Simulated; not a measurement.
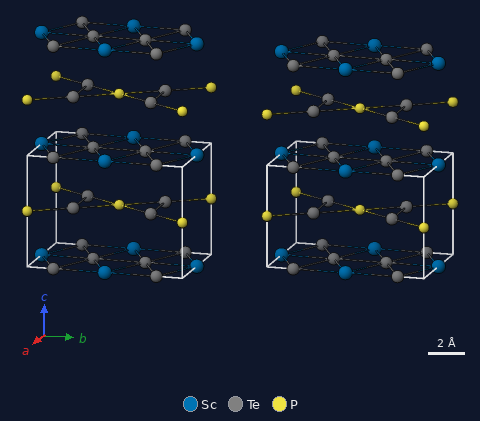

Two geometries of crystalline ScTe₄P (built on the LaNi4Rh-65 type type), drawn at one scale. One is the start of a relaxation, the other its converged end. A ball-and-stick model of the conventional cell (2 times the calculation's cell), repeated 1 × 1 × 2 with one cell outlined, seen slightly off an axis. Lengths and directions refer to the drawn axes.

Computed with DFT, r2SCAN+rVV10, plane waves, PAW. Settings: plane-wave cutoff 500 eV; k-point mesh 6 × 6 × 4; occupations fermi dirac; smearing width 0.03 eV; no spin polarisation; cell and atoms relaxed; force threshold 0.01 eV/Å; at most 120 steps.

### Which of the two is the end point?

The left one is the relaxed one. The energy falls by 0.280 eV per cell of the calculation in 7 accepted moves (10 points after the start). The largest force component goes from 0.11 to 0.00035 eV/Å. Pressure: 2.16 GPa at the start and 0.00 GPa at the end. The line search rejected the trial step at point 3 of the run. At 2 points the geometry stayed and the basis and grid were re-selected for the new cell (energy shift of 2.9 meV per cell of the calculation at most each time). The largest moves relative to the cell, 0.006 Å, are those of Te atoms. Sc and P stay in place. Cell: a 5.793 → 5.755 Å (−0.6 %), b 9.349 → 9.247 Å (−1.1 %), c 5.987 → 6.554 Å (+9.5 %). Volume +7.6 %. Among the contacts that change: Sc–Te 3.110 → 3.071 Å, Te–Te 3.283 → 3.253 Å, P–Te 2.750 → 2.723 Å, Te–Te 3.128 → 3.106 Å. The space group stays Cmmm (No. 65).

Time and hardware: the r2SCAN+rVV10 relaxation behind this (6 atoms in its input) took 4 min (wall time) on 2 threads of Arm Neoverse V1, with a peak memory of 1.2 GiB. Command: `dft run input.yaml --threads 2 --pin off --max-ram 2211MiB --backend cpu --events-out ev --progress --plain --runs-dir out`. The host was shared with other jobs. The program was a development build.
